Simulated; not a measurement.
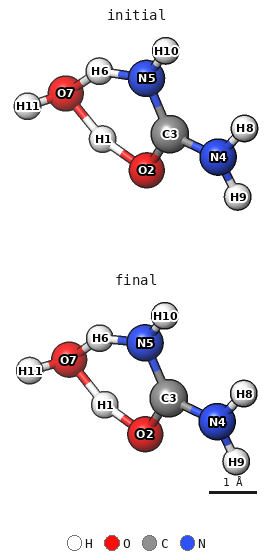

The structure of CH6N2O2 (coarse preliminary run) before (top) and after (bottom) a saddle-point search, at one scale.

The picture is a ball-and-stick view, seen at a tilt.

The reaction that was planned forms N5–H6, H1–O7 and breaks H1–O2, H6–O7 (atoms numbered from 1 in input order).

Method: RKS PBE0-D4/def2-SVP.

Summarise the run.

Answer. The largest move after the best rigid fit is that of O7, 0.093 Å. Largest moves by element: O 0.093 Å, H 0.068 Å, N 0.036 Å, C 0.031 Å. Some distances before and after: H1–O2 1.277 → 1.175 Å, H6–O7 1.277 → 1.187 Å, N5–H6 1.341 → 1.306 Å, H1–O7 1.277 → 1.250 Å. Bond angles that change, for instance: H6–N5–H10 133.6° → 137.1°, H1–O7–H11 104.5° → 107.1°, C3–N5–H6 107.1° → 105.0°. The search converged after 9 steps with a largest force component of 0.0041 eV/Å and a curvature of −9.16 eV/Å² along the mode that it followed. The run took about 2.5 core-minutes on a shared host.
